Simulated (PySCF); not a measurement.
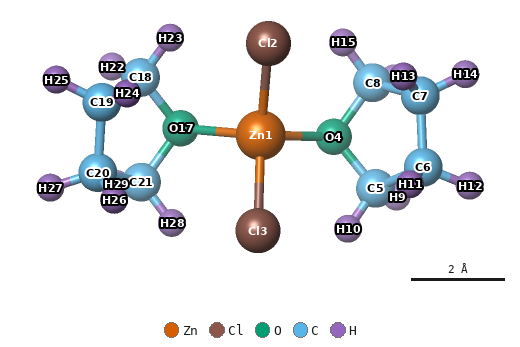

*The input geometry (ball-and-stick view, seen on its broad side; atoms are numbered from 1 in the order of the input). Sticks mark near contacts.*

Bond lengths as drawn: Cl–Zn 2.20 to 2.21 Å, C–C 1.52 to 1.54 Å, C–H 1.10 Å, C–O 1.43 Å and O–Zn 2.09 Å.

Run report: C8H16Cl2O2Zn, excited-state calculation

C8H16Cl2O2Zn (ZnCl2(THF)2), computed with TDDFT B3LYP/def2-SVPD, vertical, gas phase, core orbitals frozen in the response (PySCF 2.14.0).

The geometry comes from this level: PBE0-D3(BJ)/def2-SVP. It belongs to a series of runs on one base structure; here: donor: NH3 to THF.

### Input
```
{"job": {"kind": "uv", "xc": "B3LYP", "basis": "def2-SVPD", "ip": false, "nstates": 15}, "charge": 0, "multiplicity": 1}
Zn     0.414332    -0.098434     0.292805
Cl    -0.097934    -0.745725     2.339096
Cl     2.337571     0.215744    -0.738828
O     -0.594733     1.719137     0.057989
C      0.227741     2.829626    -0.325018
C      0.756822     3.389241     0.993793
C     -0.275484     2.915322     2.040374
C     -1.315186     2.165738     1.213673
H     -0.409671     3.554856    -0.858891
H      1.004436     2.445642    -0.998411
H      1.751322     2.970505     1.204517
H      0.854395     4.483213     0.954686
H      0.184553     2.217630     2.754703
H     -0.724126     3.741545     2.609135
H     -1.726143     1.279719     1.713620
H     -2.133540     2.822085     0.871257
O     -0.621896    -1.437134    -0.940091
C     -1.081120    -2.626424    -0.285447
C      0.133748    -3.543050    -0.309036
C      0.876945    -3.129030    -1.596648
C      0.112718    -1.894889    -2.083886
H     -1.927121    -3.032464    -0.866830
H     -1.415173    -2.343913     0.720907
H      0.747877    -3.338575     0.580783
H     -0.144799    -4.605739    -0.288802
H      1.921176    -2.863204    -1.381413
H      0.876458    -3.922007    -2.357637
H      0.760995    -1.071731    -2.409014
H     -0.613654    -2.139853    -2.876825
```

The first line tells a small driver script what to run in PySCF; the rest is the geometry in Å.

Hardware: 2 CPU threads, shared host.

Launched with:
```bash
OMP_NUM_THREADS=2 python <driver script> task.json out
```

### Log
```
coarse grid: 111424 points
cycle   1  E = -3163.9275127914  dE =  8.853e-01  |g| = 1.000e+00  |ddm| = 1.210e+01
cycle   2  E = -3163.7297889550  dE =  1.977e-01  |g| = 1.508e+00  |ddm| = 7.176e+00
cycle   3  E = -3164.1077375567  dE = -3.779e-01  |g| = 1.374e-01  |ddm| = 5.000e+00
cycle   4  E = -3164.1108006464  dE = -3.063e-03  |g| = 6.664e-02  |ddm| = 3.262e-01
cycle   5  E = -3164.1116779290  dE = -8.773e-04  |g| = 2.098e-02  |ddm| = 1.478e-01
cycle   6  E = -3164.1117452580  dE = -6.733e-05  |g| = 5.748e-03  |ddm| = 6.117e-02
cycle   7  E = -3164.1117508199  dE = -5.562e-06  |g| = 8.112e-04  |ddm| = 1.401e-02
final grid: 234568 points
cycle   8  E = -3164.1117399175  dE = -4.481e-07  |g| = 9.901e-04  |ddm| = 3.175e-02
cycle   9  E = -3164.1117397688  dE =  1.486e-07  |g| = 1.263e-03  |ddm| = 4.327e-03
cycle  10  E = -3164.1117401615  dE = -3.927e-07  |g| = 6.820e-05  |ddm| = 2.154e-03
cycle  11  E = -3164.1117401624  dE = -9.168e-10  |g| = 2.474e-05  |ddm| = 2.286e-04
```

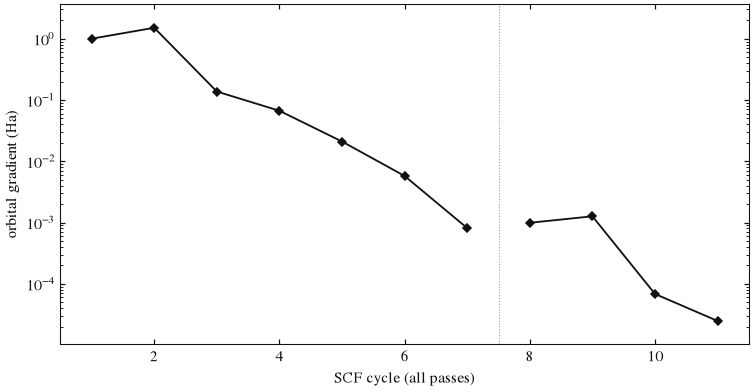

*Convergence of the self-consistent field: orbital gradient against the SCF cycle. The dotted line marks the change from a coarse to the final integration grid.*

The first 7 cycles use a coarse grid, the final grid takes over at cycle 8, and the field converges after 11 cycles in all.

```
converged SCF energy = -3164.1117401624

Static polarisability (au): isotropic 148.666, principal 130.531 151.880 163.586

Singlet excitations
state   eV       nm        f      main configurations
  1   6.3608    194.9   0.02157   H->L 0.95
  2   6.4242    193.0   0.00004   H-1->L 0.95
  3   6.6061    187.7   0.06529   H-2->L 0.94
  4   6.7071    184.9   0.11677   H-3->L 0.95
  5   7.1803    172.7   0.00681   H-4->L 0.94
  6   7.3217    169.3   0.00003   H->L+1 0.97
  7   7.3332    169.1   0.00175   H->L+2 0.84, H-5->L 0.09
  8   7.3849    167.9   0.01645   H-1->L+1 0.75, H-5->L 0.15
  9   7.3936    167.7   0.00129   H-1->L+2 0.87
 10   7.4606    166.2   0.02126   H->L+3 0.53, H-5->L 0.23
 11   7.5049    165.2   0.00817   H-6->L 0.51, H-2->L+1 0.25
 12   7.5239    164.8   0.00204   H-2->L+2 0.87
 13   7.5305    164.6   0.00880   H-2->L+1 0.70, H-6->L 0.20
 14   7.5588    164.0   0.00122   H-1->L+3 0.85
 15   7.5666    163.9   0.02280   H->L+4 0.74, H-2->L+3 0.12

Triplet excitations (Tamm-Dancoff, eV): 6.1579 6.2361 6.3474 6.4535
```

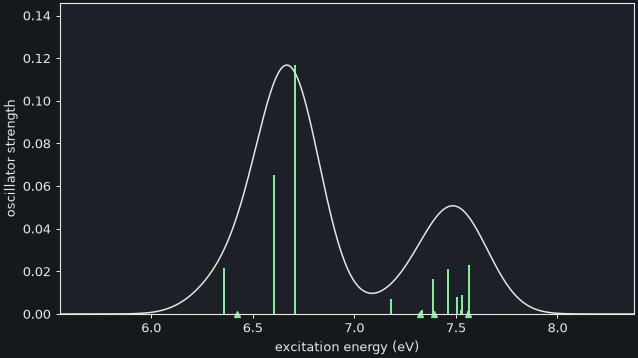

*Computed excitations as sticks (degenerate states added up, dark ones marked on the axis), with a Gaussian envelope of 0.35 eV full width at half maximum, scaled to the tallest.*

Of the 15 states the lowest lies at 6.36 eV (f = 0.022); the strongest line is at 6.71 eV, or 185 nm (f = 0.117).

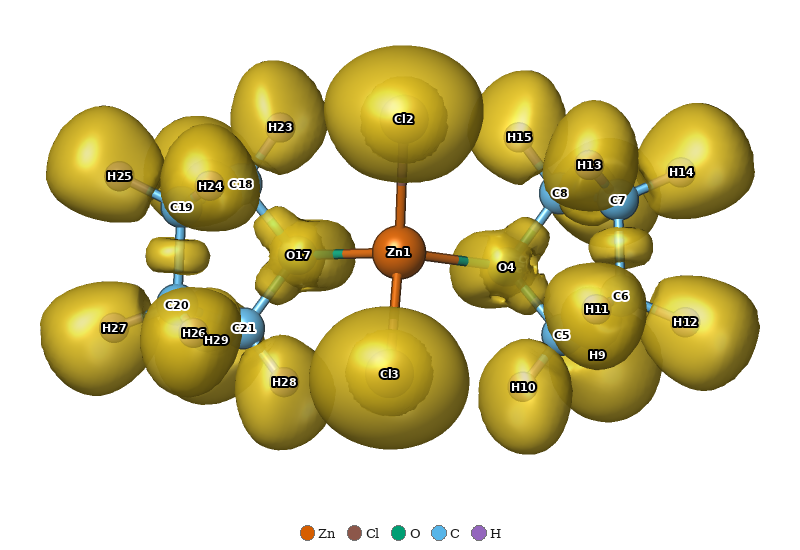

*Isosurface of the ELF at 0.75 (yellow), seen face on. Core shells and regions of very low density are left out.*

Values along some short contacts: C–O (1.43 Å): the ELF peaks at about 0.90 between the atoms, which marks a shared but strongly polarised pair.

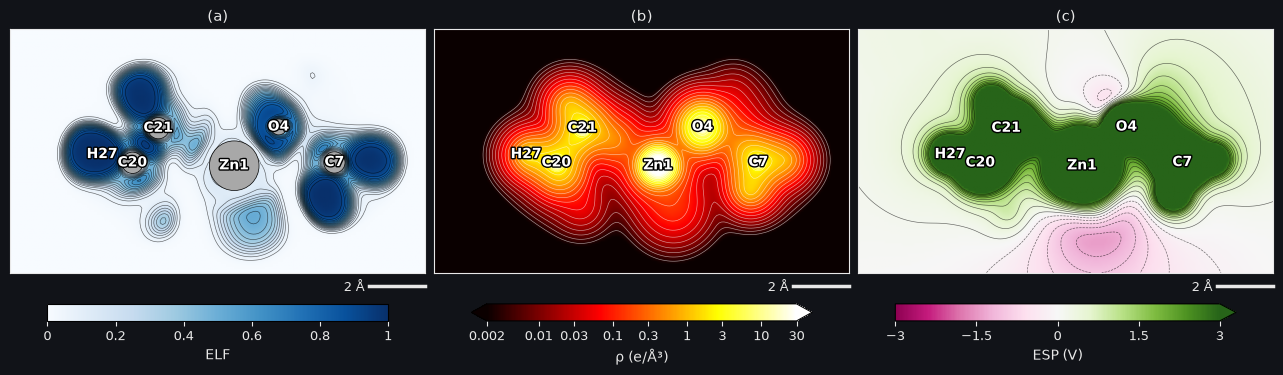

*(a) electron localisation function; (b) total electron density; (c) molecular electrostatic potential on the plane of atoms C21, C20 and H27. Grey discs, where drawn, cover atomic cores.*

C–C (1.53 Å): ρ is about 1.7 e/Å³ halfway; the ELF peaks at about 0.95 between the atoms (a covalent bond). Zn–O (2.09 Å): ρ is about 0.41 e/Å³ halfway; the ELF peaks at about 0.90 in the valence shell of O, 0.6 Å from its nucleus, and is about 0.15 at the midpoint.

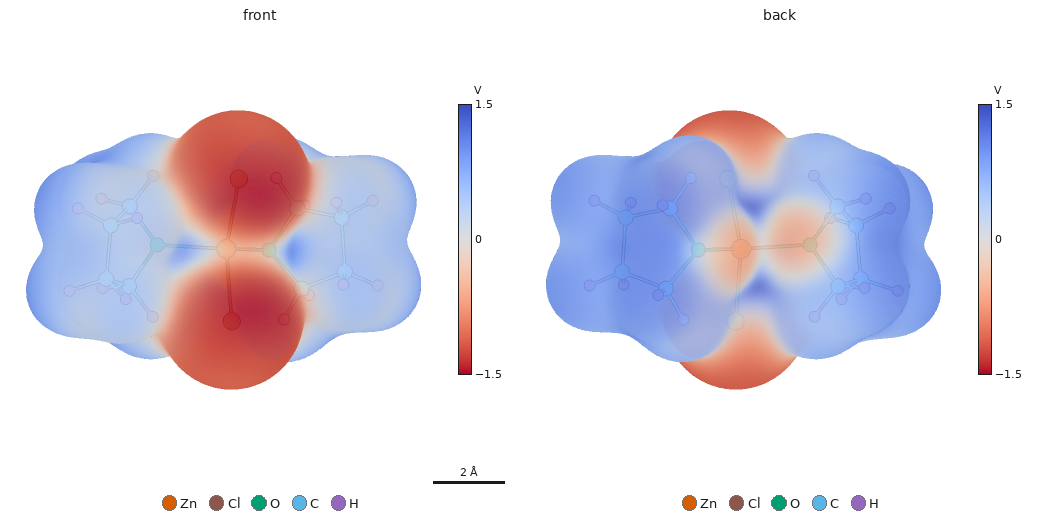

*The electrostatic potential painted on the density surface at 0.002 e/bohr³, seen at a tilt and from behind; the colour scale runs from red (negative) to blue (positive).*

A positive charge is drawn to the negative regions and a negative charge to the positive ones.

### Summary

- outcome: converged
- total energy: −3164.111740 hartree
- HOMO: −7.48 eV
- LUMO: −0.21 eV
- dipole moment: 4.38 D
- mean polarisability: 148.67 a.u.
- lowest singlet excitation: 6.36 eV
- wall time: 2.7 min (CPU time 5.7 min)
- peak memory: 3.4 GiB

Hardware used: 2 threads of Intel Xeon 6975P-C. The machine was shared with other jobs.
